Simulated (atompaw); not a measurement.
# Pseudopotential generation for dysprosium: PAW (atompaw), PBE

Aim: build the potential from the settings below, then test how well it stands in for the atom: scattering, ghost states and the plane-wave cutoff that it needs.

Program: atompaw 4.2.0.5. Reference atom: PBE, scalar-relativistic, spherical and spin-unpolarised. All values are calculated.

## (1) The design

The settings as typed:

```
element                 : dysprosium (Dy, Z = 66)
type                    : PAW
frozen core             : [Kr] 4d10
valence charge          : 20
reference configuration : 4f10 5s2 5p6 5d0 6s0.5 6p0 (charge +1.5)
partial waves           : 5s (bound): rc 2.05 bohr; 6s (bound): rc 1.75 bohr; 5p (bound): rc 1.90 bohr; 6p (bound, empty): rc 3.00 bohr; 5d (bound, empty): rc 3.00 bohr; 5d channel at 1.7 Ry: rc 3.00 bohr; 4f (bound): rc 1.05 bohr; 4f channel at 0.35 Ry: rc 1.05 bohr
local potential         : bessel scheme, radius 2.30 bohr
core correction         : smooth core density matched at 2.65 bohr
augmentation charge     : besselshape compensation charge, radius 2.70 bohr; PAW radius 3.00 bohr; waves and projectors: custom polynom vanderbiltortho
```

## (2) Generation

Dy.input

```
Dy 66
GGA-PBE scalarrelativistic loggrid 2001 logderivrange -6 5 276
6 6 5 4 0 0
6 0 0.5
6 1 0
5 2 0
4 3 10
0 0 0
c
c
c
c
v
v
c
c
c
v
v
c
c
v
v
3
3.00 2.70 2.30 2.65
n
n
y
1.7
n
y
0.35
n
custom polynom vanderbiltortho besselshape
bessel
2.05
1.75
1.90
3.00
3.00
3.00
1.05
1.05
PWSCFOUT
UPFDX 0.0125d0 UPFXMIN -7.d0 UPFZMESH 66.d0
END
```

Command:

```
$ atompaw < Dy.input > Dy.log
```

What the program wrote to the file Dy (summary file):

```text
 Completed calculations for Dy (AE)

 Exchange-correlation type: GGA, Perdew-Burke-Ernzerhof

 Radial integration grid is logarithmic 
 r0 =   1.0276580E-04 h =   6.7825429E-03   n =      2001 rmax =   8.0000000E+01

 Scalar relativistic calculation

 AEatom converged in  35 iterations
   nz     =  66.00
   delta  =       5.777846535353E-17

 All Electron Orbital energies:         
  n  l      occupancy      energy
  1  0      2.0000000E+00 -3.9448923E+03
  2  0      2.0000000E+00 -6.5752798E+02
  3  0      2.0000000E+00 -1.4693027E+02
  4  0      2.0000000E+00 -2.9653057E+01
  5  0      2.0000000E+00 -4.3437954E+00
  6  0      5.0000000E-01 -8.5608915E-01
  2  1      6.0000000E+00 -5.8345051E+02
  3  1      6.0000000E+00 -1.2419375E+02
  4  1      6.0000000E+00 -2.2170499E+01
  5  1      6.0000000E+00 -2.6085915E+00
  6  1      0.0000000E+00 -5.7458934E-01
  3  2      1.0000000E+01 -9.4978111E+01
  4  2      1.0000000E+01 -1.1985562E+01
  5  2      0.0000000E+00 -7.4309669E-01
  4  3      1.0000000E+01 -9.6898466E-01

 Total energy
   Total                    :   -24313.67606593149685

 ---
 Completed calculations for Dy (SC)

 Exchange-correlation type: GGA, Perdew-Burke-Ernzerhof

 Radial integration grid is logarithmic 
 r0 =   1.0276580E-04 h =   6.7825429E-03   n =      2001 rmax =   8.0000000E+01

 Scalar relativistic calculation

 SCatom converged in   4 iterations
   nz     =  66.00
   delta  =       7.263777849934E-17

 Valence Electron Orbital energies:         
  n  l      occupancy      energy
   5  0      2.0000000E+00 -4.3437954E+00
   6  0      5.0000000E-01 -8.5608915E-01
   5  1      6.0000000E+00 -2.6085915E+00
   6  1      0.0000000E+00 -5.7458934E-01
   5  2      0.0000000E+00 -7.4309669E-01
   4  3      1.0000000E+01 -9.6898466E-01

 Total energy
   Total                    :   -24313.67606592451193
   Valence                  :     -776.29767691642110

 PAW parameters: 
       lmax =            3
         rc =    3.0018924647753131     
        irc =         1517
   rc_shape =    2.7114975976617850     
    rc_vloc =    2.3041535169027183     
    rc_core =    2.6568805086163367     
   Vloc: truncated form - Vps(r)=A.sin(qr)/r for r<rc
   Projector type: polynomial pseudization + Vanderbilt ortho.
   Bessel compensation charge shape zeroed at   2.7115E+00

 Number of basis functions     8
 No.   n  nodes  l      Energy         Cp coeff         Occ
  1    5    4    0   -0.4343795E+01 -0.1254313E+01  0.2000000E+01
  2    6    5    0   -0.8560892E+00 -0.3901490E+02  0.5000000E+00
  3    5    3    1   -0.2608591E+01 -0.2558255E+00  0.6000000E+01
  4    6    4    1   -0.5745893E+00  0.2061740E+02  0.0000000E+00
  5    5    2    2   -0.7430967E+00  0.2793726E+03  0.0000000E+00
  6  999    3    2    0.1700000E+01  0.1531291E+04  0.0000000E+00
  7    4    0    3   -0.9689847E+00 -0.1052710E+01  0.1000000E+02
  8  999    1    3    0.3500000E+00 -0.8655629E+01  0.0000000E+00

 Eigenvalues of overlap operator (in the basis of projectors):
    1        3.76723757E-01
    2        5.66264310E-01
    3        2.08512558E+00
    4        2.40287362E+00
    5        1.27934033E+01
    6        9.70806525E+01
    7        2.85334602E+02
    8        2.23799697E+07

 Orbital leakage outside PAW augmentation regions
   orb  is_core?  %out_of_sphere
   1 0    T           0.00
   2 0    T           0.00
   3 0    T           0.00
   4 0    T           0.00
   5 0    F           0.23
   6 0    F          66.69
   2 1    T           0.00
   3 1    T           0.00
   4 1    T           0.00
   5 1    F           1.65
   6 1    F          86.76
   3 2    T          -0.00
   4 2    T           0.00
   5 2    F          30.93
   4 3    F           0.70

 Summary of PAW energies
   Total valence energy     :   -776.29769786077668
   Smooth energy            :    123.65429986478026
   One center               :   -899.95199772555691
   Smooth kinetic           :    131.42910623093439
   Vloc energy              :     10.79789178586161
   Smooth exch-corr         :    -21.48350636612408
   One-center xc            :   -504.07352370088142
```

Wall time 7.8 s (1 thread, shared host).

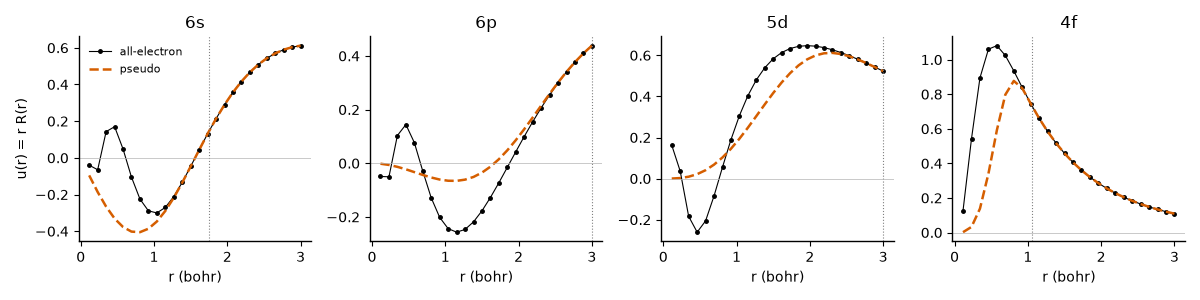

All-electron and pseudo partial waves (6s, 6p, 5d, 4f), with the matching radii dotted. The curves join 26 sampled radii, too few to resolve the innermost nodes.

## (3) Does it scatter like the atom?

Taken from the files of the generation run. The phase is arctan(r·u′/u) with u = r·R, unwrapped, with energies in Ry. A pole is an energy at which the radial function vanishes at the test radius. The pseudo phase is shifted by a multiple of π to meet the all-electron one at the reference energy. Levels narrower than the energy grid can be missing from the poles. The last column is the largest difference on the grid between −1 and +1 Ry.

```tsv
channel	radius (bohr)	reference (Ry)	poles AE	poles PS	window around the reference with phases within 0.05 rad (Ry)	largest difference near zero (rad)
s	3.00	-0.86	-4.31, 1.39	-4.31, 1.34	below 3.1	0.003
p	3.00	-0.57	-2.50, 2.67	-2.50, 2.51	below 4.0	0.011
d	3.00	-0.74	-0.10, 4.94	-0.10, 3.68	below 3.0	0.002
f	3.00	-0.97	-0.94, 2.61	-0.94, 2.64	below 4.2	0.002
```

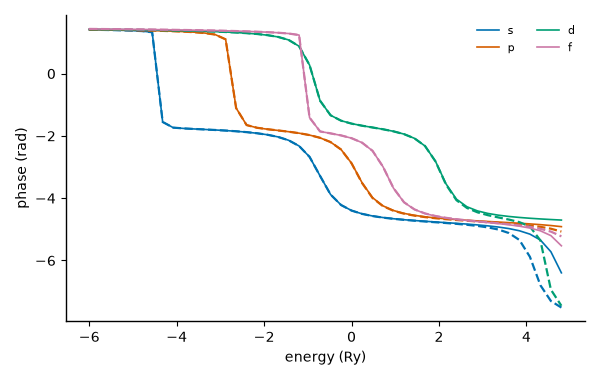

All-electron (solid) and pseudo (dashed) phases against energy.

## (4) Cutoff and ghost test in a Bessel basis

A separate test, outside the generator: the pseudo-atom's Hamiltonian at the reference potential is diagonalised in spherical Bessel functions j_l(qr) that vanish at 20 bohr, with q² up to the cutoff.

All-electron valence levels (Ry): 5s -4.3438, 6s -0.8561, 5p -2.6086, 6p -0.5746, 5d -0.7431, 4f -0.9690. The lowest levels of each channel (Ry) by cutoff; the last column sums, over occupied levels, occupation times the distance from the level at 400 Ry. A positive value at high cutoff is not a bound level.

| cutoff (Ry) | s #1 | s #2 | p #1 | p #2 | d #1 | f #1 | Σ f·Δε (mRy) |
| --- | --- | --- | --- | --- | --- | --- | --- |
| 8 | -4.3208 | -0.8492 | -2.2800 | -0.5743 | -0.7397 | -0.1868 | 9842.2 |
| 18 | -4.3434 | -0.8560 | -2.6078 | -0.5746 | -0.7430 | -0.1878 | 7817.6 |
| 35 | -4.3438 | -0.8561 | -2.6086 | -0.5746 | -0.7431 | -0.1890 | 7799.5 |
| 55 | -4.3438 | -0.8561 | -2.6086 | -0.5746 | -0.7431 | -0.2154 | 7535.3 |
| 90 | -4.3438 | -0.8561 | -2.6086 | -0.5746 | -0.7431 | -0.9270 | 419.4 |
| 140 | -4.3438 | -0.8561 | -2.6086 | -0.5746 | -0.7431 | -0.9615 | 74.5 |
| 200 | -4.3438 | -0.8561 | -2.6086 | -0.5746 | -0.7431 | -0.9683 | 6.5 |
| 230 | -4.3438 | -0.8561 | -2.6086 | -0.5746 | -0.7431 | -0.9684 | 5.6 |
| 300 | -4.3438 | -0.8561 | -2.6086 | -0.5746 | -0.7431 | -0.9689 | 0.7 |
| 400 | -4.3438 | -0.8561 | -2.6086 | -0.5746 | -0.7431 | -0.9689 | 0.0 |

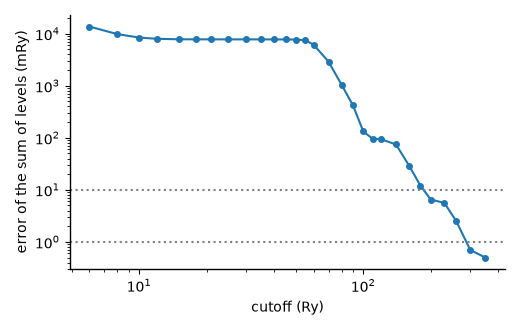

Occupation-weighted error of the valence levels against the cutoff; the dotted lines mark 10 and 1 mRy.

The sum stays within 10 mRy from 200 Ry and within 1 mRy from 300 Ry. The sum leaves out empty levels, which can need more. Ghost test: no level below the all-electron spectrum of its channel (s, p, d, f tested).

## (5) Results

| quantity | value |
| --- | --- |
| cutoffs for 10 and 1 mRy, occupied levels | 200 Ry and 300 Ry |
| bound ghosts | none found |
| largest phase difference near zero energy, channels read | 0.011 rad |
| lowest eigenvalue of the overlap (Bessel basis) | 0.454 (s) |
| share of valence orbitals outside the PAW sphere | 5s 0 %, 6s 67 %, 5p 2 %, 6p 87 %, 5d 31 %, 4f 1 % |
| UPF file | written |

In words: The potential is very hard: the looser tolerance needs 200 Ry. The slowest occupied level is 4f: taken alone it needs 200 Ry to come within 1 mRy, against 18 Ry for 5p. No bound ghost shows below the valence levels. Near zero energy the phases of the channels with partial waves agree within 0.011 rad. All of this concerns the isolated atom, not yet a solid.
